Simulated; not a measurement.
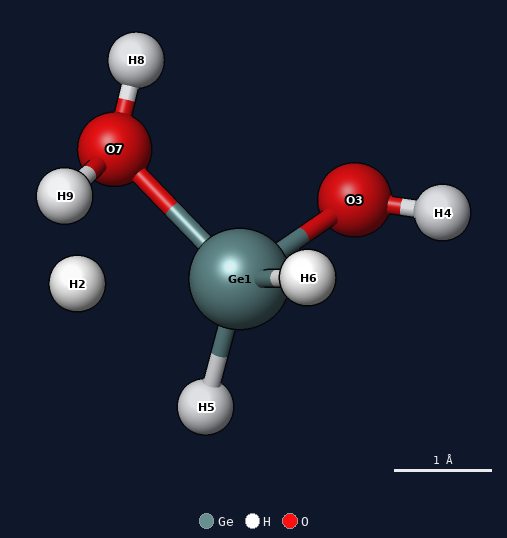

The structure as given in the input (ball-and-stick view, seen at a tilt; atoms are numbered from 1 in the order of the input). Sticks mark near contacts.

GeH₆O₂: molecular dynamics (part 1 of 5)

System: GeH₆O₂.
Method: RHF/def2-SVP.

It belongs to a series of runs on one base structure; here: dynamics from the highest image of the converged band. Figures and captions count atoms from 1; the log counts them from 0 in places.

### The input
```yaml
crystal:
  periodic: [false, false, false]
  atoms:
    - { symbol: Ge, position_ang: [0.233976, 0.11362, 0.000121] }
    - { symbol: H, position_ang: [-0.748233, 0.568477, 1.665842] }
    - { symbol: O, position_ang: [1.727975, -0.042346, -0.972713] }
    - { symbol: H, position_ang: [1.80912, -0.837838, -1.474372] }
    - { symbol: H, position_ang: [-0.760874, 0.904312, -0.828243] }
    - { symbol: H, position_ang: [-0.066313, -1.33584, 0.37322] }
    - { symbol: O, position_ang: [1.17247, 1.277163, 1.202751] }
    - { symbol: H, position_ang: [2.074362, 1.127451, 1.465145] }
    - { symbol: H, position_ang: [0.249418, 1.061702, 1.810849] }
basis:
  gaussian: { orbitals: def2-SVP }
hamiltonian:
  xc: hf
md:
  timestep: 0.5
  n_steps: 200
  ensemble: nve
  temperature: 100.0
  initial_velocities: maxwell_boltzmann
  seed: 11329
```

Launch command:
```bash
dft run input.yaml --threads 1 --pin off --max-ram 2048MiB --backend cpu --events-out ev --progress --plain --runs-dir out
```

### Output
```
Engine: dft, aarch64-unknown-linux-gnu
Functional definition: HF
  exchange = exact_x
  correlation = 0
949 factors; integrals over basis functions are off by at most 2.8e-4 eV
mean field evaluation 1: about -60626.5517 eV, gradient 4.2e1 eV
mean field evaluation 2: about -60626.5915 eV, gradient 4.2e1 eV
mean field evaluation 4: about -60630.0326 eV, gradient 2.5e0 eV
mean field evaluation 8: about -60630.0593 eV, gradient 6.2e-5 eV
mean field -60630.05930594 eV, -2228.1135829631 hartree, gradient 1.5e-5 eV, S^2 0.000000; 0 other end points of the search recorded, 0 dependent functions left out
the calculation of the forces begins
reference -60630.05930594 eV, -2228.1135829631 hartree; 27, 27 occupied and 63, 63 virtual orbitals, 949 factors
md step     0: t =     0.00 fs  T =   100.0 K  F+E_penalty+E_count = -60630.05930594 eV  E_kin = 0.090482 eV  conserved = -60629.96882394 eV  (34 SCF iters)
these checks for a lower state are left out or cut short: starts, cluster_reference, orbital_swaps, neighbouring_geometries, increment
949 factors; integrals over basis functions are off by at most 2.9e-4 eV
mean field evaluation 16: about -60630.0565 eV, gradient 1.5e-3 eV
mean field -60630.05647771 eV, -2228.1134790274 hartree, gradient 1.6e-5 eV, S^2 0.000000; 0 other end points of the search recorded, 0 dependent functions left out
the calculation of the forces begins
reference -60630.05647771 eV, -2228.1134790274 hartree; 27, 27 occupied and 63, 63 virtual orbitals, 949 factors
md step     1: t =     0.50 fs  T =    96.9 K  F+E_penalty+E_count = -60630.05647771 eV  E_kin = 0.087720 eV  conserved = -60629.96875787 eV  (34 SCF iters)
[... from here on the SCF iterations and repeated set-up lines of each step are left out, up to the last step ...]
md step     2: t =     1.00 fs  T =    88.6 K  F+E_penalty+E_count = -60630.04876728 eV  E_kin = 0.080197 eV  conserved = -60629.96857044 eV  (33 SCF iters)
md step     3: t =     1.50 fs  T =    78.2 K  F+E_penalty+E_count = -60630.03907841 eV  E_kin = 0.070718 eV  conserved = -60629.96836046 eV  (34 SCF iters)
md step     4: t =     2.00 fs  T =    69.0 K  F+E_penalty+E_count = -60630.03063714 eV  E_kin = 0.062392 eV  conserved = -60629.96824522 eV  (35 SCF iters)
md step     5: t =     2.50 fs  T =    62.9 K  F+E_penalty+E_count = -60630.02522930 eV  E_kin = 0.056956 eV  conserved = -60629.96827345 eV  (34 SCF iters)
md step     6: t =     3.00 fs  T =    59.8 K  F+E_penalty+E_count = -60630.02246496 eV  E_kin = 0.054074 eV  conserved = -60629.96839110 eV  (34 SCF iters)
md step     7: t =     3.50 fs  T =    57.6 K  F+E_penalty+E_count = -60630.02057156 eV  E_kin = 0.052079 eV  conserved = -60629.96849293 eV  (35 SCF iters)
md step     8: t =     4.00 fs  T =    54.7 K  F+E_penalty+E_count = -60630.01797055 eV  E_kin = 0.049464 eV  conserved = -60629.96850616 eV  (34 SCF iters)
md step     9: t =     4.50 fs  T =    50.8 K  F+E_penalty+E_count = -60630.01440658 eV  E_kin = 0.045976 eV  conserved = -60629.96843077 eV  (33 SCF iters)
md step    10: t =     5.00 fs  T =    47.2 K  F+E_penalty+E_count = -60630.01098933 eV  E_kin = 0.042667 eV  conserved = -60629.96832240 eV  (33 SCF iters)
md step    11: t =     5.50 fs  T =    45.4 K  F+E_penalty+E_count = -60630.00936622 eV  E_kin = 0.041117 eV  conserved = -60629.96824933 eV  (34 SCF iters)
md step    12: t =     6.00 fs  T =    46.9 K  F+E_penalty+E_count = -60630.01065990 eV  E_kin = 0.042401 eV  conserved = -60629.96825848 eV  (34 SCF iters)
md step    13: t =     6.50 fs  T =    51.2 K  F+E_penalty+E_count = -60630.01472024 eV  E_kin = 0.046362 eV  conserved = -60629.96835845 eV  (35 SCF iters)
md step    14: t =     7.00 fs  T =    56.9 K  F+E_penalty+E_count = -60630.01998109 eV  E_kin = 0.051464 eV  conserved = -60629.96851725 eV  (35 SCF iters)
md step    15: t =     7.50 fs  T =    61.1 K  F+E_penalty+E_count = -60630.02397299 eV  E_kin = 0.055303 eV  conserved = -60629.96867008 eV  (35 SCF iters)
md step    16: t =     8.00 fs  T =    61.5 K  F+E_penalty+E_count = -60630.02435033 eV  E_kin = 0.055609 eV  conserved = -60629.96874093 eV  (34 SCF iters)
md step    17: t =     8.50 fs  T =    56.8 K  F+E_penalty+E_count = -60630.02007292 eV  E_kin = 0.051394 eV  conserved = -60629.96867886 eV  (34 SCF iters)
md step    18: t =     9.00 fs  T =    48.3 K  F+E_penalty+E_count = -60630.01216568 eV  E_kin = 0.043668 eV  conserved = -60629.96849721 eV  (35 SCF iters)
md step    19: t =     9.50 fs  T =    38.9 K  F+E_penalty+E_count = -60630.00347039 eV  E_kin = 0.035186 eV  conserved = -60629.96828488 eV  (35 SCF iters)
md step    20: t =    10.00 fs  T =    32.2 K  F+E_penalty+E_count = -60629.99726627 eV  E_kin = 0.029107 eV  conserved = -60629.96815970 eV  (34 SCF iters)
md step    21: t =    10.50 fs  T =    30.2 K  F+E_penalty+E_count = -60629.99548681 eV  E_kin = 0.027301 eV  conserved = -60629.96818546 eV  (34 SCF iters)
md step    22: t =    11.00 fs  T =    32.5 K  F+E_penalty+E_count = -60629.99776280 eV  E_kin = 0.029439 eV  conserved = -60629.96832426 eV  (34 SCF iters)
md step    23: t =    11.50 fs  T =    37.0 K  F+E_penalty+E_count = -60630.00198147 eV  E_kin = 0.033510 eV  conserved = -60629.96847194 eV  (34 SCF iters)
md step    24: t =    12.00 fs  T =    41.2 K  F+E_penalty+E_count = -60630.00584722 eV  E_kin = 0.037307 eV  conserved = -60629.96854005 eV  (35 SCF iters)
md step    25: t =    12.50 fs  T =    43.9 K  F+E_penalty+E_count = -60630.00824729 eV  E_kin = 0.039740 eV  conserved = -60629.96850743 eV  (34 SCF iters)
md step    26: t =    13.00 fs  T =    45.5 K  F+E_penalty+E_count = -60630.00961975 eV  E_kin = 0.041205 eV  conserved = -60629.96841489 eV  (35 SCF iters)
md step    27: t =    13.50 fs  T =    47.6 K  F+E_penalty+E_count = -60630.01136041 eV  E_kin = 0.043033 eV  conserved = -60629.96832779 eV  (34 SCF iters)
md step    28: t =    14.00 fs  T =    51.4 K  F+E_penalty+E_count = -60630.01482013 eV  E_kin = 0.046521 eV  conserved = -60629.96829938 eV  (33 SCF iters)
md step    29: t =    14.50 fs  T =    57.6 K  F+E_penalty+E_count = -60630.02046293 eV  E_kin = 0.052112 eV  conserved = -60629.96835095 eV  (33 SCF iters)
md step    30: t =    15.00 fs  T =    65.3 K  F+E_penalty+E_count = -60630.02752739 eV  E_kin = 0.059062 eV  conserved = -60629.96846543 eV  (33 SCF iters)
md step    31: t =    15.50 fs  T =    72.6 K  F+E_penalty+E_count = -60630.03430688 eV  E_kin = 0.065716 eV  conserved = -60629.96859072 eV  (34 SCF iters)
md step    32: t =    16.00 fs  T =    77.7 K  F+E_penalty+E_count = -60630.03898315 eV  E_kin = 0.070328 eV  conserved = -60629.96865513 eV  (34 SCF iters)
md step    33: t =    16.50 fs  T =    79.7 K  F+E_penalty+E_count = -60630.04075009 eV  E_kin = 0.072153 eV  conserved = -60629.96859740 eV  (33 SCF iters)
md step    34: t =    17.00 fs  T =    79.9 K  F+E_penalty+E_count = -60630.04073373 eV  E_kin = 0.072326 eV  conserved = -60629.96840801 eV  (33 SCF iters)
md step    35: t =    17.50 fs  T =    81.7 K  F+E_penalty+E_count = -60630.04208383 eV  E_kin = 0.073929 eV  conserved = -60629.96815480 eV  (34 SCF iters)
md step    36: t =    18.00 fs  T =    89.4 K  F+E_penalty+E_count = -60630.04888302 eV  E_kin = 0.080924 eV  conserved = -60629.96795928 eV  (33 SCF iters)
md step    37: t =    18.50 fs  T =   106.5 K  F+E_penalty+E_count = -60630.06427918 eV  E_kin = 0.096359 eV  conserved = -60629.96792061 eV  (33 SCF iters)
md step    38: t =    19.00 fs  T =   133.7 K  F+E_penalty+E_count = -60630.08898374 eV  E_kin = 0.120938 eV  conserved = -60629.96804582 eV  (34 SCF iters)
md step    39: t =    19.50 fs  T =   169.0 K  F+E_penalty+E_count = -60630.12115436 eV  E_kin = 0.152901 eV  conserved = -60629.96825298 eV  (33 SCF iters)
md step    40: t =    20.00 fs  T =   209.1 K  F+E_penalty+E_count = -60630.15763060 eV  E_kin = 0.189193 eV  conserved = -60629.96843724 eV  (33 SCF iters)
md step    41: t =    20.50 fs  T =   250.9 K  F+E_penalty+E_count = -60630.19555494 eV  E_kin = 0.227021 eV  conserved = -60629.96853396 eV  (33 SCF iters)
md step    42: t =    21.00 fs  T =   292.7 K  F+E_penalty+E_count = -60630.23341917 eV  E_kin = 0.264884 eV  conserved = -60629.96853566 eV  (34 SCF iters)
md step    43: t =    21.50 fs  T =   334.6 K  F+E_penalty+E_count = -60630.27123228 eV  E_kin = 0.302759 eV  conserved = -60629.96847376 eV  (34 SCF iters)
md step    44: t =    22.00 fs  T =   377.6 K  F+E_penalty+E_count = -60630.31004489 eV  E_kin = 0.341648 eV  conserved = -60629.96839715 eV  (34 SCF iters)
md step    45: t =    22.50 fs  T =   423.1 K  F+E_penalty+E_count = -60630.35118214 eV  E_kin = 0.382826 eV  conserved = -60629.96835587 eV  (33 SCF iters)
md step    46: t =    23.00 fs  T =   472.0 K  F+E_penalty+E_count = -60630.39545966 eV  E_kin = 0.427072 eV  conserved = -60629.96838748 eV  (33 SCF iters)
md step    47: t =    23.50 fs  T =   524.0 K  F+E_penalty+E_count = -60630.44259616 eV  E_kin = 0.474088 eV  conserved = -60629.96850778 eV  (32 SCF iters)
md step    48: t =    24.00 fs  T =   577.2 K  F+E_penalty+E_count = -60630.49100119 eV  E_kin = 0.522302 eV  conserved = -60629.96869946 eV  (32 SCF iters)
md step    49: t =    24.50 fs  T =   629.0 K  F+E_penalty+E_count = -60630.53807745 eV  E_kin = 0.569165 eV  conserved = -60629.96891243 eV  (32 SCF iters)
md step    50: t =    25.00 fs  T =   676.3 K  F+E_penalty+E_count = -60630.58100466 eV  E_kin = 0.611923 eV  conserved = -60629.96908155 eV  (32 SCF iters)
md step    51: t =    25.50 fs  T =   716.8 K  F+E_penalty+E_count = -60630.61771394 eV  E_kin = 0.648555 eV  conserved = -60629.96915927 eV  (32 SCF iters)
md step    52: t =    26.00 fs  T =   749.8 K  F+E_penalty+E_count = -60630.64756516 eV  E_kin = 0.678422 eV  conserved = -60629.96914310 eV  (32 SCF iters)
md step    53: t =    26.50 fs  T =   776.1 K  F+E_penalty+E_count = -60630.67132770 eV  E_kin = 0.702249 eV  conserved = -60629.96907850 eV  (32 SCF iters)
md step    54: t =    27.00 fs  T =   797.3 K  F+E_penalty+E_count = -60630.69044320 eV  E_kin = 0.721408 eV  conserved = -60629.96903487 eV  (32 SCF iters)
md step    55: t =    27.50 fs  T =   814.4 K  F+E_penalty+E_count = -60630.70596804 eV  E_kin = 0.736906 eV  conserved = -60629.96906158 eV  (31 SCF iters)
md step    56: t =    28.00 fs  T =   827.5 K  F+E_penalty+E_count = -60630.71785726 eV  E_kin = 0.748708 eV  conserved = -60629.96914900 eV  (32 SCF iters)
md step    57: t =    28.50 fs  T =   835.5 K  F+E_penalty+E_count = -60630.72518843 eV  E_kin = 0.755976 eV  conserved = -60629.96921235 eV  (22 SCF iters)
md step    58: t =    29.00 fs  T =   838.1 K  F+E_penalty+E_count = -60630.72743715 eV  E_kin = 0.758288 eV  conserved = -60629.96914882 eV  (22 SCF iters)
md step    59: t =    29.50 fs  T =   836.7 K  F+E_penalty+E_count = -60630.72599669 eV  E_kin = 0.757078 eV  conserved = -60629.96891853 eV  (23 SCF iters)
md step    60: t =    30.00 fs  T =   835.7 K  F+E_penalty+E_count = -60630.72474444 eV  E_kin = 0.756159 eV  conserved = -60629.96858498 eV  (23 SCF iters)
md step    61: t =    30.50 fs  T =   840.8 K  F+E_penalty+E_count = -60630.72905790 eV  E_kin = 0.760776 eV  conserved = -60629.96828235 eV  (23 SCF iters)
md step    62: t =    31.00 fs  T =   857.2 K  F+E_penalty+E_count = -60630.74375889 eV  E_kin = 0.775616 eV  conserved = -60629.96814307 eV  (23 SCF iters)
md step    63: t =    31.50 fs  T =   887.3 K  F+E_penalty+E_count = -60630.77107826 eV  E_kin = 0.802848 eV  conserved = -60629.96823075 eV  (26 SCF iters)
md step    64: t =    32.00 fs  T =   929.6 K  F+E_penalty+E_count = -60630.80962623 eV  E_kin = 0.841105 eV  conserved = -60629.96852105 eV  (23 SCF iters)
md step    65: t =    32.50 fs  T =   979.0 K  F+E_penalty+E_count = -60630.85475464 eV  E_kin = 0.885841 eV  conserved = -60629.96891382 eV  (24 SCF iters)
md step    66: t =    33.00 fs  T =  1028.7 K  F+E_penalty+E_count = -60630.90010653 eV  E_kin = 0.930830 eV  conserved = -60629.96927679 eV  (24 SCF iters)
md step    67: t =    33.50 fs  T =  1072.2 K  F+E_penalty+E_count = -60630.93968842 eV  E_kin = 0.970190 eV  conserved = -60629.96949800 eV  (24 SCF iters)
md step    68: t =    34.00 fs  T =  1105.3 K  F+E_penalty+E_count = -60630.96965972 eV  E_kin = 1.000134 eV  conserved = -60629.96952576 eV  (23 SCF iters)
md step    69: t =    34.50 fs  T =  1127.1 K  F+E_penalty+E_count = -60630.98920272 eV  E_kin = 1.019818 eV  conserved = -60629.96938454 eV  (23 SCF iters)
md step    70: t =    35.00 fs  T =  1139.5 K  F+E_penalty+E_count = -60631.00019369 eV  E_kin = 1.031027 eV  conserved = -60629.96916642 eV  (33 SCF iters)
md step    71: t =    35.50 fs  T =  1145.9 K  F+E_penalty+E_count = -60631.00580857 eV  E_kin = 1.036817 eV  conserved = -60629.96899194 eV  (33 SCF iters)
md step    72: t =    36.00 fs  T =  1149.1 K  F+E_penalty+E_count = -60631.00870015 eV  E_kin = 1.039761 eV  conserved = -60629.96893896 eV  (34 SCF iters)
md step    73: t =    36.50 fs  T =  1150.3 K  F+E_penalty+E_count = -60631.00983434 eV  E_kin = 1.040855 eV  conserved = -60629.96897950 eV  (33 SCF iters)
md step    74: t =    37.00 fs  T =  1149.2 K  F+E_penalty+E_count = -60631.00885579 eV  E_kin = 1.039849 eV  conserved = -60629.96900689 eV  (33 SCF iters)
md step    75: t =    37.50 fs  T =  1145.8 K  F+E_penalty+E_count = -60631.00565163 eV  E_kin = 1.036730 eV  conserved = -60629.96892180 eV  (33 SCF iters)
md step    76: t =    38.00 fs  T =  1141.8 K  F+E_penalty+E_count = -60631.00180183 eV  E_kin = 1.033091 eV  conserved = -60629.96871064 eV  (33 SCF iters)
md step    77: t =    38.50 fs  T =  1140.9 K  F+E_penalty+E_count = -60631.00079418 eV  E_kin = 1.032354 eV  conserved = -60629.96843989 eV  (33 SCF iters)
md step    78: t =    39.00 fs  T =  1148.1 K  F+E_penalty+E_count = -60631.00700808 eV  E_kin = 1.038804 eV  conserved = -60629.96820422 eV  (34 SCF iters)
md step    79: t =    39.50 fs  T =  1167.3 K  F+E_penalty+E_count = -60631.02423440 eV  E_kin = 1.056159 eV  conserved = -60629.96807579 eV  (32 SCF iters)
md step    80: t =    40.00 fs  T =  1200.7 K  F+E_penalty+E_count = -60631.05452255 eV  E_kin = 1.086443 eV  conserved = -60629.96807961 eV  (33 SCF iters)
md step    81: t =    40.50 fs  T =  1248.4 K  F+E_penalty+E_count = -60631.09775487 eV  E_kin = 1.129559 eV  conserved = -60629.96819582 eV  (33 SCF iters)
md step    82: t =    41.00 fs  T =  1308.1 K  F+E_penalty+E_count = -60631.15195222 eV  E_kin = 1.183579 eV  conserved = -60629.96837308 eV  (34 SCF iters)
md step    83: t =    41.50 fs  T =  1376.6 K  F+E_penalty+E_count = -60631.21408760 eV  E_kin = 1.245536 eV  conserved = -60629.96855110 eV  (33 SCF iters)
md step    84: t =    42.00 fs  T =  1450.4 K  F+E_penalty+E_count = -60631.28104973 eV  E_kin = 1.312364 eV  conserved = -60629.96868617 eV  (34 SCF iters)
md step    85: t =    42.50 fs  T =  1526.9 K  F+E_penalty+E_count = -60631.35033369 eV  E_kin = 1.381552 eV  conserved = -60629.96878207 eV  (33 SCF iters)
md step    86: t =    43.00 fs  T =  1603.8 K  F+E_penalty+E_count = -60631.42002595 eV  E_kin = 1.451129 eV  conserved = -60629.96889688 eV  (33 SCF iters)
md step    87: t =    43.50 fs  T =  1678.6 K  F+E_penalty+E_count = -60631.48796851 eV  E_kin = 1.518861 eV  conserved = -60629.96910738 eV  (34 SCF iters)
md step    88: t =    44.00 fs  T =  1747.6 K  F+E_penalty+E_count = -60631.55070266 eV  E_kin = 1.581275 eV  conserved = -60629.96942752 eV  (33 SCF iters)
md step    89: t =    44.50 fs  T =  1805.5 K  F+E_penalty+E_count = -60631.60342912 eV  E_kin = 1.633692 eV  conserved = -60629.96973743 eV  (34 SCF iters)
md step    90: t =    45.00 fs  T =  1847.8 K  F+E_penalty+E_count = -60631.64178499 eV  E_kin = 1.671931 eV  conserved = -60629.96985375 eV  (33 SCF iters)
md step    91: t =    45.50 fs  T =  1873.1 K  F+E_penalty+E_count = -60631.66448007 eV  E_kin = 1.694809 eV  conserved = -60629.96967127 eV  (33 SCF iters)
md step    92: t =    46.00 fs  T =  1884.9 K  F+E_penalty+E_count = -60631.67477646 eV  E_kin = 1.705530 eV  conserved = -60629.96924633 eV  (33 SCF iters)
md step    93: t =    46.50 fs  T =  1890.8 K  F+E_penalty+E_count = -60631.67959199 eV  E_kin = 1.710833 eV  conserved = -60629.96875919 eV  (34 SCF iters)
md step    94: t =    47.00 fs  T =  1899.1 K  F+E_penalty+E_count = -60631.68675914 eV  E_kin = 1.718353 eV  conserved = -60629.96840578 eV  (34 SCF iters)
md step    95: t =    47.50 fs  T =  1916.1 K  F+E_penalty+E_count = -60631.70202165 eV  E_kin = 1.733717 eV  conserved = -60629.96830420 eV  (33 SCF iters)
md step    96: t =    48.00 fs  T =  1943.7 K  F+E_penalty+E_count = -60631.72718387 eV  E_kin = 1.758726 eV  conserved = -60629.96845833 eV  (34 SCF iters)
md step    97: t =    48.50 fs  T =  1979.7 K  F+E_penalty+E_count = -60631.76000595 eV  E_kin = 1.791230 eV  conserved = -60629.96877571 eV  (33 SCF iters)
md step    98: t =    49.00 fs  T =  2018.7 K  F+E_penalty+E_count = -60631.79562486 eV  E_kin = 1.826516 eV  conserved = -60629.96910920 eV  (33 SCF iters)
md step    99: t =    49.50 fs  T =  2055.1 K  F+E_penalty+E_count = -60631.82882780 eV  E_kin = 1.859511 eV  conserved = -60629.96931685 eV  (34 SCF iters)
md step   100: t =    50.00 fs  T =  2085.5 K  F+E_penalty+E_count = -60631.85631283 eV  E_kin = 1.887004 eV  conserved = -60629.96930857 eV  (33 SCF iters)
md step   101: t =    50.50 fs  T =  2109.8 K  F+E_penalty+E_count = -60631.87811233 eV  E_kin = 1.909017 eV  conserved = -60629.96909507 eV  (34 SCF iters)
md step   102: t =    51.00 fs  T =  2131.5 K  F+E_penalty+E_count = -60631.89742655 eV  E_kin = 1.928618 eV  conserved = -60629.96880825 eV  (33 SCF iters)
md step   103: t =    51.50 fs  T =  2155.1 K  F+E_penalty+E_count = -60631.91859308 eV  E_kin = 1.949942 eV  conserved = -60629.96865078 eV  (33 SCF iters)
md step   104: t =    52.00 fs  T =  2183.1 K  F+E_penalty+E_count = -60631.94403737 eV  E_kin = 1.975281 eV  conserved = -60629.96875596 eV  (33 SCF iters)
md step   105: t =    52.50 fs  T =  2213.9 K  F+E_penalty+E_count = -60631.97227338 eV  E_kin = 2.003201 eV  conserved = -60629.96907203 eV  (33 SCF iters)
md step   106: t =    53.00 fs  T =  2242.8 K  F+E_penalty+E_count = -60631.99867648 eV  E_kin = 2.029286 eV  conserved = -60629.96939053 eV  (33 SCF iters)
md step   107: t =    53.50 fs  T =  2264.6 K  F+E_penalty+E_count = -60632.01854849 eV  E_kin = 2.049034 eV  conserved = -60629.96951452 eV  (33 SCF iters)
md step   108: t =    54.00 fs  T =  2277.4 K  F+E_penalty+E_count = -60632.03004630 eV  E_kin = 2.060651 eV  conserved = -60629.96939531 eV  (33 SCF iters)
md step   109: t =    54.50 fs  T =  2283.2 K  F+E_penalty+E_count = -60632.03498718 eV  E_kin = 2.065863 eV  conserved = -60629.96912425 eV  (34 SCF iters)
md step   110: t =    55.00 fs  T =  2286.3 K  F+E_penalty+E_count = -60632.03750806 eV  E_kin = 2.068661 eV  conserved = -60629.96884674 eV  (34 SCF iters)
md step   111: t =    55.50 fs  T =  2291.2 K  F+E_penalty+E_count = -60632.04182005 eV  E_kin = 2.073138 eV  conserved = -60629.96868212 eV  (33 SCF iters)
md step   112: t =    56.00 fs  T =  2300.6 K  F+E_penalty+E_count = -60632.05030235 eV  E_kin = 2.081611 eV  conserved = -60629.96869097 eV  (33 SCF iters)
md step   113: t =    56.50 fs  T =  2313.9 K  F+E_penalty+E_count = -60632.06256700 eV  E_kin = 2.093707 eV  conserved = -60629.96885984 eV  (34 SCF iters)
```

Time and hardware: the run behind this (9 atoms in its input) needed 5.7 min (wall time) on one thread of Arm Neoverse V1, with a peak memory of 0.17 GiB. The host was shared with other jobs. The program was a development build.
